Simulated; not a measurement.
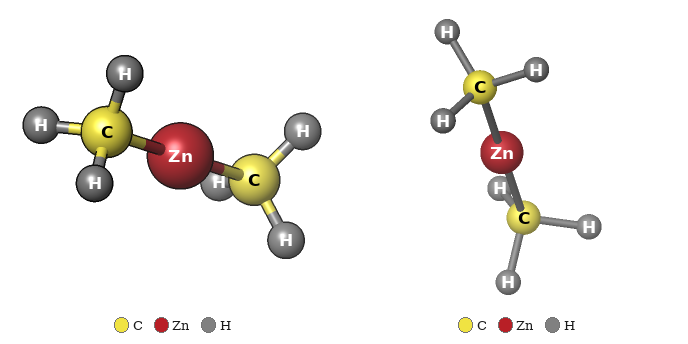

Source: calculation with the program.

Both panels show the same species.

Geometry: moved along internal coordinates away from the minimum.

> Count the atoms of each element.

C₂H₆Zn, 9 atoms: 2 carbon, 6 hydrogen and 1 zinc.

> Give a SMILES string for it.

[CH3][Zn][CH3]

The run behind this (9 atoms in its input) took 0.45 s on 8 threads (processor not recorded). The program was a development build.
